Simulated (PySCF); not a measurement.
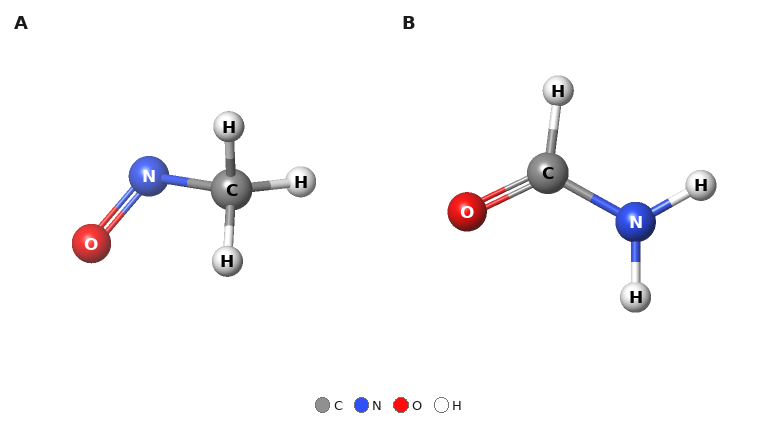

2 stationary structures of one formula. Geometries: PBE0-D3(BJ)/def2-SVP. Electronic energies: PBE0-D3(BJ)/def2-SVP (PySCF 2.14.0), without zero-point energy. No frequency run is at hand to confirm each as a minimum.

How are they related?

Answer. They are constitutional isomers of CH3NO: A `CN=O`, B `NC=O`.

Rank them by energy, lowest first.

Answer. B is lowest (Cs); A lies 278.2 kJ/mol above it.

Time and hardware: of two timed runs behind this (PBE0-D3(BJ)/def2-SVP geometry optimisation), the shorter took 5.8 s of wall time and the longer 7.6 s, on one thread of Arm Neoverse V1. Shared hosts.
